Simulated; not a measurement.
**Nudged elastic band, with input and output: CH₄AlFS**

System: CH₄AlFS, SMILES [CH3][Al]([F])[SH].
Method: RKS PBE-D4/cc-pVDZ.

One setting was made poor on purpose. It belongs to a series of runs on one base structure; here: band between the two ends. Figures and captions count atoms from 1; the log counts them from 0 in places.

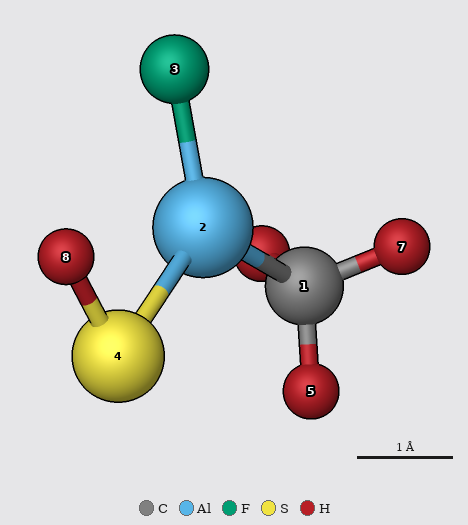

Fig. 1: The starting structure (ball-and-stick view, seen at a tilt; atoms are numbered from 1 in the order of the input). Sticks mark near contacts. Bond lengths as drawn: Al–C 1.95 Å, Al–F 1.71 Å, Al–S 2.21 Å, C–H 1.11 Å and H–S 1.37 Å.

Results in brief:

| quantity | value |
| --- | --- |
| outcome | converged |
| highest image above the start | 0.234 eV |
| highest image above the end | 0.234 eV |
| hardware | 1 thread of Arm Neoverse V1, 24 GiB of memory available, shared host |
| wall time | 12 min |
| peak memory | 0.12 GiB |

A deliberately poor setting: step length. Whether the highest image is a saddle point, and of what order, was not checked.

The input:
```yaml
crystal:
  periodic: [false, false, false]
  atoms:
    - { symbol: C, position_ang: [-0.15143, 1.375245, -0.184486] }
    - { symbol: Al, position_ang: [0.323476, -0.498312, 0.101878] }
    - { symbol: F, position_ang: [1.938159, -0.952406, 0.434537] }
    - { symbol: S, position_ang: [-1.134575, -2.158861, 0.023937] }
    - { symbol: H, position_ang: [-1.239638, 1.492943, -0.359211] }
    - { symbol: H, position_ang: [0.132327, 1.988705, 0.695672] }
    - { symbol: H, position_ang: [0.391018, 1.784054, -1.062206] }
    - { symbol: H, position_ang: [-0.167136, -3.088468, 0.29408] }
basis:
  gaussian: { orbitals: cc-pVDZ }
hamiltonian:
  xc: pbe
  dispersion: d4
neb:
  order_check: false
  images: 7
  f_tol: 0.05
  max_iterations: 60
  max_displacement: 0.02
  optimiser: fire
  final_atoms:
    - { symbol: C, position_ang: [-0.13449778, 1.37137143, -0.21950565] }
    - { symbol: Al, position_ang: [0.24617772, -0.4853712, 0.25314985] }
    - { symbol: F, position_ang: [1.42272527, -0.86758549, 1.43297281] }
    - { symbol: S, position_ang: [-0.77510452, -2.21538727, -0.66978107] }
    - { symbol: H, position_ang: [-0.42155461, 1.95386399, 0.68039635] }
    - { symbol: H, position_ang: [0.76675291, 1.85360181, -0.65242934] }
    - { symbol: H, position_ang: [-0.95644735, 1.43880286, -0.96004591] }
    - { symbol: H, position_ang: [-0.05585064, -3.10639613, 0.07944397] }
  initial_path:
    images:
      - { positions_ang: [[-0.15143, 1.375245, -0.184486], [0.323476, -0.498312, 0.101878], [1.938159, -0.952406, 0.434537], [-1.134575, -2.158861, 0.023937], [-1.239638, 1.492943, -0.359211], [0.132327, 1.988705, 0.695672], [0.391018, 1.784054, -1.062206], [-0.167136, -3.088468, 0.29408]] }
      - { positions_ang: [[-0.14694277, 1.33935389, -0.17645847], [0.39459934, -0.50879368, 0.09174987], [1.9903883, -0.896896, 0.55454464], [-0.95004384, -2.20497207, -0.16413598], [-1.22654241, 1.44129556, -0.18807474], [0.21838797, 2.0018535, 0.60056383], [0.22520422, 1.71466494, -1.10729499], [-0.4128498, -2.94360613, 0.33330684]] }
      - { positions_ang: [[-0.14245555, 1.30346278, -0.16843094], [0.46572267, -0.51927536, 0.08162174], [2.0426176, -0.84138601, 0.67455228], [-0.76551268, -2.25108315, -0.35220897], [-1.21344683, 1.38964812, -0.01693848], [0.30444894, 2.01500201, 0.50545567], [0.05939044, 1.64527587, -1.15238398], [-0.6585636, -2.79874426, 0.37253368]] }
      - { positions_ang: [[-0.13796832, 1.26757167, -0.16040341], [0.53684601, -0.52975704, 0.07149361], [2.09484691, -0.78587601, 0.79455992], [-0.58098153, -2.29719422, -0.54028195], [-1.20035124, 1.33800068, 0.15419778], [0.3905099, 2.02815051, 0.4103475], [-0.10642333, 1.57588681, -1.19747297], [-0.9042774, -2.65388239, 0.41176053]] }
      - { positions_ang: [[-0.1334811, 1.23168056, -0.15237588], [0.60796935, -0.54023872, 0.06136549], [2.14707621, -0.73036601, 0.91456756], [-0.39645037, -2.3433053, -0.72835493], [-1.18725565, 1.28635324, 0.32533404], [0.47657087, 2.04129901, 0.31523933], [-0.27223711, 1.50649774, -1.24256197], [-1.1499912, -2.50902052, 0.45098737]] }
      - { positions_ang: [[-0.13373527, 1.26660328, -0.16915833], [0.51752144, -0.52652184, 0.10931158], [1.96598847, -0.76467088, 1.04416887], [-0.49111391, -2.31132579, -0.71371147], [-0.99583039, 1.45323093, 0.41409962], [0.54911638, 1.99437471, 0.07332217], [-0.44328967, 1.48957402, -1.17193295], [-0.87645606, -2.65836442, 0.35810152]] }
      - { positions_ang: [[-0.13398944, 1.30152599, -0.18594077], [0.42707354, -0.51280496, 0.15725767], [1.78490074, -0.79897575, 1.17377019], [-0.58577744, -2.27934628, -0.699068], [-0.80440513, 1.62010861, 0.50286519], [0.62166189, 1.94745041, -0.168595], [-0.61434223, 1.4726503, -1.10130394], [-0.60292092, -2.80770832, 0.26521567]] }
      - { positions_ang: [[-0.13424361, 1.33644871, -0.20272321], [0.33662563, -0.49908808, 0.20520376], [1.603813, -0.83328062, 1.3033715], [-0.68044098, -2.24736677, -0.68442453], [-0.61297987, 1.7869863, 0.59163077], [0.6942074, 1.90052611, -0.41051217], [-0.78539479, 1.45572658, -1.03067493], [-0.32938578, -2.95705223, 0.17232982]] }
      - { positions_ang: [[-0.13449778, 1.37137143, -0.21950565], [0.24617772, -0.4853712, 0.25314985], [1.42272527, -0.86758549, 1.43297281], [-0.77510452, -2.21538727, -0.66978107], [-0.42155461, 1.95386399, 0.68039635], [0.76675291, 1.85360181, -0.65242934], [-0.95644735, 1.43880286, -0.96004591], [-0.05585064, -3.10639613, 0.07944397]] }
```

Command:
```bash
dft run input.yaml --threads 1 --pin off --max-ram 2048MiB --backend cpu --events-out ev --progress --plain --runs-dir out
```

The program's output:
```
Engine: dft, aarch64-unknown-linux-gnu
Functional definition: PBE
  parameter kappa = 0.804
  parameter beta = 0.06672455060314922
  exchange = pbe_x(kappa = kappa, mu = beta*pi^2/3)
  correlation = pbe_c(beta = beta)
1052 factors; their error is unknown
mean field evaluation 1: about -21232.7592 eV, gradient 6.5e1 eV
mean field evaluation 2: about -21211.9186 eV, gradient 1.1e2 eV
mean field evaluation 4: about -21242.1757 eV, gradient 8.6e0 eV
mean field evaluation 8: about -21242.3471 eV, gradient 2.3e-1 eV
mean field evaluation 16: about -21242.2994 eV, gradient 1.1e-4 eV
mean field -21242.29935481 eV, -780.6401027418 hartree, gradient 1.6e-5 eV, S^2 0.000000; 0 other end points of the search recorded, 0 dependent functions left out
the calculation of the forces begins
reference -21242.29939610 eV, -780.6401042590 hartree; 24, 24 occupied and 60, 60 virtual orbitals, 1052 factors
1052 factors; their error is unknown
mean field evaluation 32: about -21242.2993 eV, gradient 1.1e-3 eV
mean field -21242.29927997 eV, -780.6400999914 hartree, gradient 1.6e-5 eV, S^2 0.000000; 0 other end points of the search recorded, 0 dependent functions left out
[... from here on the field's lines of each further geometry are left out, up to the last ...]
NEB iter   1: max|band force component| = 3.201e1 eV/Å  barrier→ = 6.3687 eV  barrier← = 6.3686 eV  Δτ_max = 0.0200 Å  (231 SCF iters)
NEB iter   2: max|band force component| = 2.585e1 eV/Å  barrier→ = 4.9137 eV  barrier← = 4.9137 eV  Δτ_max = 0.0200 Å  (195 SCF iters)
NEB iter   3: max|band force component| = 2.077e1 eV/Å  barrier→ = 3.7446 eV  barrier← = 3.7445 eV  Δτ_max = 0.0200 Å  (197 SCF iters)
NEB iter   4: max|band force component| = 1.657e1 eV/Å  barrier→ = 2.8119 eV  barrier← = 2.8119 eV  Δτ_max = 0.0200 Å  (200 SCF iters)
NEB iter   5: max|band force component| = 1.309e1 eV/Å  barrier→ = 2.0752 eV  barrier← = 2.0751 eV  Δτ_max = 0.0200 Å  (195 SCF iters)
NEB iter   6: max|band force component| = 1.022e1 eV/Å  barrier→ = 1.5006 eV  barrier← = 1.5005 eV  Δτ_max = 0.0200 Å  (198 SCF iters)
NEB iter   7: max|band force component| = 7.866e0 eV/Å  barrier→ = 1.0613 eV  barrier← = 1.0613 eV  Δτ_max = 0.0200 Å  (199 SCF iters)
NEB iter   8: max|band force component| = 5.934e0 eV/Å  barrier→ = 0.7347 eV  barrier← = 0.7347 eV  Δτ_max = 0.0200 Å  (201 SCF iters)
NEB iter   9: max|band force component| = 4.324e0 eV/Å  barrier→ = 0.5009 eV  barrier← = 0.5009 eV  Δτ_max = 0.0200 Å  (207 SCF iters)
NEB iter  10: max|band force component| = 2.894e0 eV/Å  barrier→ = 0.3739 eV  barrier← = 0.3738 eV  Δτ_max = 0.0200 Å  (206 SCF iters)
NEB iter  11: max|band force component| = 1.694e0 eV/Å  barrier→ = 0.2955 eV  barrier← = 0.2954 eV  Δτ_max = 0.0200 Å  (204 SCF iters)
NEB iter  12: max|band force component| = 7.347e-1 eV/Å  barrier→ = 0.2554 eV  barrier← = 0.2554 eV  Δτ_max = 0.0128 Å  (204 SCF iters)
NEB iter  13: max|band force component| = 5.325e-1 eV/Å  barrier→ = 0.2469 eV  barrier← = 0.2468 eV  Δτ_max = 0.0198 Å  (208 SCF iters)
NEB iter  14: max|band force component| = 4.618e-1 eV/Å  barrier→ = 0.2446 eV  barrier← = 0.2446 eV  CI = image 4  Δτ_max = 0.0067 Å  (207 SCF iters)
NEB iter  15: max|band force component| = 2.989e-1 eV/Å  barrier→ = 0.2429 eV  barrier← = 0.2429 eV  CI = image 4  Δτ_max = 0.0110 Å  (202 SCF iters)
NEB iter  16: max|band force component| = 2.095e-1 eV/Å  barrier→ = 0.2417 eV  barrier← = 0.2417 eV  CI = image 4  Δτ_max = 0.0039 Å  (210 SCF iters)
NEB iter  17: max|band force component| = 1.508e-1 eV/Å  barrier→ = 0.2408 eV  barrier← = 0.2408 eV  CI = image 4  Δτ_max = 0.0062 Å  (161 SCF iters)
NEB iter  18: max|band force component| = 1.651e-1 eV/Å  barrier→ = 0.2400 eV  barrier← = 0.2400 eV  CI = image 4  Δτ_max = 0.0068 Å  (168 SCF iters)
NEB iter  19: max|band force component| = 1.906e-1 eV/Å  barrier→ = 0.2390 eV  barrier← = 0.2390 eV  CI = image 4  Δτ_max = 0.0077 Å  (181 SCF iters)
NEB iter  20: max|band force component| = 1.131e-1 eV/Å  barrier→ = 0.2378 eV  barrier← = 0.2377 eV  CI = image 4  Δτ_max = 0.0091 Å  (192 SCF iters)
NEB iter  21: max|band force component| = 1.147e-1 eV/Å  barrier→ = 0.2372 eV  barrier← = 0.2371 eV  CI = image 4  Δτ_max = 0.0105 Å  (200 SCF iters)
NEB iter  22: max|band force component| = 1.190e-1 eV/Å  barrier→ = 0.2367 eV  barrier← = 0.2367 eV  CI = image 4  Δτ_max = 0.0133 Å  (192 SCF iters)
NEB iter  23: max|band force component| = 1.089e-1 eV/Å  barrier→ = 0.2364 eV  barrier← = 0.2363 eV  CI = image 4  Δτ_max = 0.0020 Å  (200 SCF iters)
NEB iter  24: max|band force component| = 9.718e-2 eV/Å  barrier→ = 0.2362 eV  barrier← = 0.2361 eV  CI = image 4  Δτ_max = 0.0039 Å  (151 SCF iters)
NEB iter  25: max|band force component| = 8.490e-2 eV/Å  barrier→ = 0.2360 eV  barrier← = 0.2360 eV  CI = image 4  Δτ_max = 0.0054 Å  (159 SCF iters)
NEB iter  26: max|band force component| = 8.000e-2 eV/Å  barrier→ = 0.2357 eV  barrier← = 0.2357 eV  CI = image 4  Δτ_max = 0.0066 Å  (157 SCF iters)
NEB iter  27: max|band force component| = 7.222e-2 eV/Å  barrier→ = 0.2355 eV  barrier← = 0.2355 eV  CI = image 4  Δτ_max = 0.0082 Å  (166 SCF iters)
NEB iter  28: max|band force component| = 6.727e-2 eV/Å  barrier→ = 0.2354 eV  barrier← = 0.2353 eV  CI = image 4  Δτ_max = 0.0095 Å  (162 SCF iters)
NEB iter  29: max|band force component| = 6.298e-2 eV/Å  barrier→ = 0.2352 eV  barrier← = 0.2351 eV  CI = image 4  Δτ_max = 0.0121 Å  (173 SCF iters)
NEB iter  30: max|band force component| = 6.964e-2 eV/Å  barrier→ = 0.2350 eV  barrier← = 0.2350 eV  CI = image 4  Δτ_max = 0.0153 Å  (189 SCF iters)
NEB iter  31: max|band force component| = 6.401e-2 eV/Å  barrier→ = 0.2347 eV  barrier← = 0.2347 eV  CI = image 4  Δτ_max = 0.0192 Å  (194 SCF iters)
NEB iter  32: max|band force component| = 5.683e-2 eV/Å  barrier→ = 0.2344 eV  barrier← = 0.2344 eV  CI = image 4  Δτ_max = 0.0200 Å  (196 SCF iters)
NEB iter  33: max|band force component| = 6.042e-2 eV/Å  barrier→ = 0.2341 eV  barrier← = 0.2341 eV  CI = image 4  Δτ_max = 0.0026 Å  (200 SCF iters)
NEB iter  34: max|band force component| = 8.041e-2 eV/Å  barrier→ = 0.2342 eV  barrier← = 0.2341 eV  CI = image 4  Δτ_max = 0.0010 Å  (159 SCF iters)
NEB iter  35: max|band force component| = 5.852e-2 eV/Å  barrier→ = 0.2340 eV  barrier← = 0.2340 eV  CI = image 4  Δτ_max = 0.0013 Å  (133 SCF iters)
NEB iter  36: max|band force component| = 5.629e-2 eV/Å  barrier→ = 0.2340 eV  barrier← = 0.2340 eV  CI = image 4  Δτ_max = 0.0006 Å  (147 SCF iters)
NEB iter  37: max|band force component| = 5.589e-2 eV/Å  barrier→ = 0.2339 eV  barrier← = 0.2339 eV  CI = image 4  Δτ_max = 0.0012 Å  (128 SCF iters)
NEB iter  38: max|band force component| = 5.499e-2 eV/Å  barrier→ = 0.2339 eV  barrier← = 0.2339 eV  CI = image 4  Δτ_max = 0.0006 Å  (140 SCF iters)
NEB iter  39: max|band force component| = 5.442e-2 eV/Å  barrier→ = 0.2339 eV  barrier← = 0.2339 eV  CI = image 4  Δτ_max = 0.0012 Å  (124 SCF iters)
NEB iter  40: max|band force component| = 5.333e-2 eV/Å  barrier→ = 0.2339 eV  barrier← = 0.2338 eV  CI = image 4  Δτ_max = 0.0018 Å  (139 SCF iters)
NEB iter  41: max|band force component| = 5.185e-2 eV/Å  barrier→ = 0.2338 eV  barrier← = 0.2338 eV  CI = image 4  Δτ_max = 0.0023 Å  (144 SCF iters)
NEB iter  42: max|band force component| = 5.008e-2 eV/Å  barrier→ = 0.2338 eV  barrier← = 0.2337 eV  CI = image 4  Δτ_max = 0.0029 Å  (144 SCF iters)
the calculation of the forces begins
reference -21242.28612416 eV, -780.6396165243 hartree; 24, 24 occupied and 60, 60 virtual orbitals, 1052 factors
1052 factors; their error is unknown
mean field evaluation 2144: about -21242.1139 eV, gradient 5.8e-1 eV
mean field -21242.06588501 eV, -780.6315228848 hartree, gradient 5.7e-5 eV, S^2 0.000000; 1 other end points of the search recorded, 0 dependent functions left out
the calculation of the forces begins
reference -21242.06592706 eV, -780.6315244301 hartree; 24, 24 occupied and 60, 60 virtual orbitals, 1052 factors
NEB iter  43: max|band force component| = 4.808e-2 eV/Å  barrier→ = 0.2337 eV  barrier← = 0.2337 eV  CI = image 4  Δτ_max = 0.0000 Å  (340 SCF iters)
```

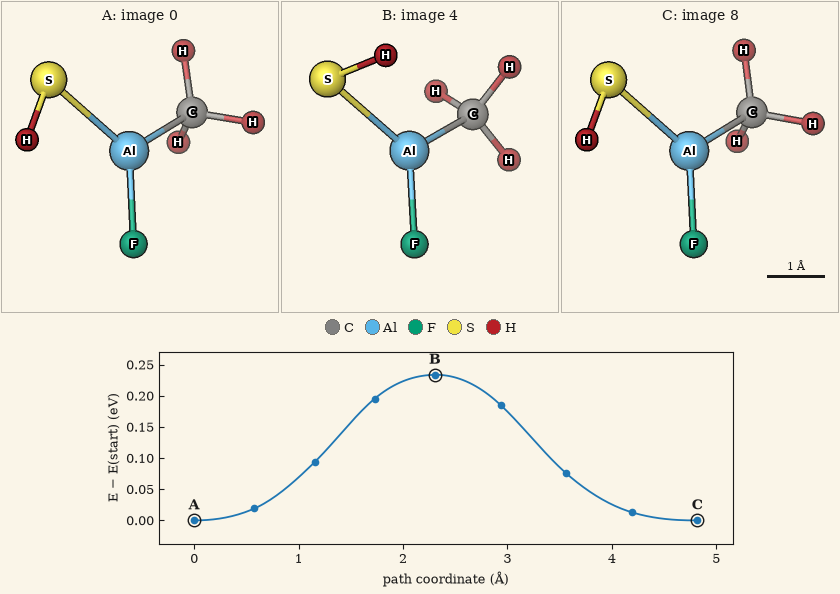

Fig. 2: Images of the last band (counted from 0; ball-and-stick, seen at a tilt) above the energy along the path; the line is a cubic interpolation that uses the forces. The highest image is number 4, 0.234 eV above the start and 0.234 eV above the end (the climbing image); start and end have the same energy. The path is 4.82 Å long. The band converged in 43 iterations.

```
Total energy: -21242.20682849 eV, -780.6367024621 hartree
Atom 0 at    -0.150651     1.256283    -0.137013 Å, force    -0.012684    -0.006863     0.003714 eV/Å
Atom 1 at     0.589287    -0.542385     0.069655 Å, force     0.001022    -0.001769    -0.000597 eV/Å
Atom 2 at     2.088893    -0.722611     0.868809 Å, force     0.006486     0.013629    -0.010285 eV/Å
Atom 3 at    -0.360802    -2.408730    -0.704682 Å, force     0.013073    -0.014232     0.011738 eV/Å
Atom 4 at    -1.164448     1.313132     0.312906 Å, force     0.007119    -0.001332    -0.001324 eV/Å
Atom 5 at     0.490799     2.031486     0.325521 Å, force     0.005058     0.000049     0.006633 eV/Å
Atom 6 at    -0.268826     1.486469    -1.217220 Å, force     0.002136     0.002021     0.000798 eV/Å
Atom 7 at    -1.132051    -2.470745     0.426224 Å, force    -0.022210     0.008496    -0.010677 eV/Å
Dipole moment:    -0.363410     0.316254     0.018146 e Å
this run last wrote the band of iteration 43 to [file]
```

The last band as extended XYZ (Å, eV, eV/Å):
```
8
Properties=species:S:1:pos:R:3:forces:R:3 image=0 energy=-21242.44048
C    -0.1514    1.3752   -0.1845   -0.0033  -0.0089   0.0020
Al    0.3235   -0.4983    0.1019    0.0065  -0.0010   0.0011
F     1.9382   -0.9524    0.4345   -0.0090   0.0008  -0.0019
S    -1.1346   -2.1589    0.0239    0.0068   0.0023   0.0016
H    -1.2396    1.4929   -0.3592    0.0004   0.0015  -0.0008
H     0.1323    1.9887    0.6957    0.0002   0.0015   0.0007
H     0.3910    1.7841   -1.0622    0.0014   0.0015  -0.0016
H    -0.1671   -3.0885    0.2941   -0.0029   0.0023  -0.0011
8
Properties=species:S:1:pos:R:3:forces:R:3 image=1 energy=-21242.42133
C    -0.1408    1.3649   -0.1856   -0.0025   0.0067   0.0003
Al    0.3815   -0.4963    0.0930   -0.0267   0.0017   0.0160
F     1.9374   -0.9281    0.6541   -0.0253  -0.0093   0.0076
S    -1.0526   -2.1424   -0.2631   -0.0324  -0.0031   0.0512
H    -1.2447    1.4493   -0.1193   -0.0007   0.0284  -0.0137
H     0.3130    2.0294    0.5772    0.0069   0.0046  -0.0032
H     0.1708    1.7339   -1.1847    0.0184  -0.0062  -0.0075
H    -0.2725   -3.0678    0.3726    0.0624  -0.0228  -0.0507
8
Properties=species:S:1:pos:R:3:forces:R:3 image=2 energy=-21242.34687
C    -0.1328    1.3426   -0.1786    0.0028   0.0181  -0.0083
Al    0.4456   -0.5056    0.0645   -0.0386   0.0072   0.0146
F     1.9396   -0.8813    0.8054   -0.0551  -0.0268   0.0322
S    -0.8660   -2.1825   -0.5592   -0.0830   0.0287   0.0489
H    -1.2140    1.4015    0.0648    0.0054   0.0390  -0.0117
H     0.4226    2.0472    0.4710    0.0186   0.0098  -0.0128
H    -0.0116    1.6698   -1.2320    0.0147   0.0130  -0.0181
H    -0.4910   -2.9488    0.5084    0.1352  -0.0891  -0.0448
8
Properties=species:S:1:pos:R:3:forces:R:3 image=3 energy=-21242.24499
C    -0.1359    1.3031   -0.1608    0.0047   0.0161  -0.0072
Al    0.5192   -0.5233    0.0510   -0.0245   0.0064  -0.0030
F     1.9919   -0.8072    0.8713   -0.0491  -0.0227   0.0324
S    -0.6057   -2.2840   -0.7244   -0.0615   0.0332  -0.0148
H    -1.1879    1.3489    0.1918    0.0106   0.0204  -0.0047
H     0.4670    2.0466    0.3953    0.0161   0.0111  -0.0102
H    -0.1459    1.5831   -1.2353    0.0042   0.0189  -0.0138
H    -0.8105   -2.7242    0.5552    0.0996  -0.0834   0.0214
8
Properties=species:S:1:pos:R:3:forces:R:3 image=4 energy=-21242.20679
C    -0.1507    1.2563   -0.1370   -0.0127  -0.0069   0.0037
Al    0.5893   -0.5424    0.0697    0.0010  -0.0018  -0.0006
F     2.0889   -0.7226    0.8688    0.0065   0.0136  -0.0103
S    -0.3608   -2.4087   -0.7047    0.0131  -0.0142   0.0117
H    -1.1644    1.3131    0.3129    0.0071  -0.0013  -0.0013
H     0.4908    2.0315    0.3255    0.0051   0.0000   0.0066
H    -0.2688    1.4865   -1.2172    0.0021   0.0020   0.0008
H    -1.1321   -2.4707    0.4262   -0.0222   0.0085  -0.0107
8
Properties=species:S:1:pos:R:3:forces:R:3 image=5 energy=-21242.25546
C    -0.1243    1.3066   -0.1794    0.0054   0.0153  -0.0142
Al    0.5185   -0.5185    0.0714   -0.0261   0.0068  -0.0008
F     1.9119   -0.8045    1.0194   -0.0485  -0.0252   0.0309
S    -0.5500   -2.2796   -0.7765   -0.0731   0.0409  -0.0147
H    -1.0600    1.4198    0.4105    0.0069   0.0228  -0.0049
H     0.5965    2.0773    0.1538    0.0175   0.0139  -0.0095
H    -0.3945    1.4854   -1.2405    0.0077   0.0138  -0.0085
H    -0.8060   -2.7435    0.4854    0.1103  -0.0884   0.0216
8
Properties=species:S:1:pos:R:3:forces:R:3 image=6 energy=-21242.36510
C    -0.1128    1.3454   -0.2111    0.0001   0.0126  -0.0112
Al    0.4323   -0.4995    0.1096   -0.0357   0.0059   0.0170
F     1.7476   -0.8617    1.1396   -0.0449  -0.0245   0.0219
S    -0.7197   -2.2023   -0.7197   -0.0837   0.0303   0.0415
H    -0.9094    1.5768    0.5297    0.0031   0.0389  -0.0074
H     0.7023    2.0822   -0.0784    0.0229   0.0058  -0.0126
H    -0.5624    1.4653   -1.2176    0.0122   0.0064  -0.0097
H    -0.4856   -2.9634    0.3921    0.1260  -0.0755  -0.0395
8
Properties=species:S:1:pos:R:3:forces:R:3 image=7 energy=-21242.42747
C    -0.1200    1.3662   -0.2224   -0.0054   0.0016  -0.0027
Al    0.3360   -0.4900    0.1767   -0.0224   0.0006   0.0140
F     1.5906   -0.8792    1.2708   -0.0153  -0.0051   0.0047
S    -0.7930   -2.1978   -0.6601   -0.0354   0.0018   0.0302
H    -0.6923    1.7763    0.6374    0.0001   0.0257  -0.0040
H     0.7726    2.0069   -0.3653    0.0157  -0.0096  -0.0037
H    -0.7658    1.4377   -1.1207    0.0079  -0.0003  -0.0031
H    -0.2361   -3.0771    0.2278    0.0548  -0.0147  -0.0355
8
Properties=species:S:1:pos:R:3:forces:R:3 image=8 energy=-21242.44045
C    -0.1345    1.3714   -0.2195    0.0020   0.0028   0.0007
Al    0.2462   -0.4854    0.2531   -0.0036  -0.0012  -0.0035
F     1.4227   -0.8676    1.4330    0.0021  -0.0020   0.0014
S    -0.7751   -2.2154   -0.6698    0.0007  -0.0001   0.0013
H    -0.4216    1.9539    0.6804   -0.0008   0.0000  -0.0010
H     0.7668    1.8536   -0.6524   -0.0007   0.0008   0.0007
H    -0.9564    1.4388   -0.9600   -0.0001  -0.0001  -0.0002
H    -0.0559   -3.1064    0.0794    0.0003  -0.0002   0.0005
```
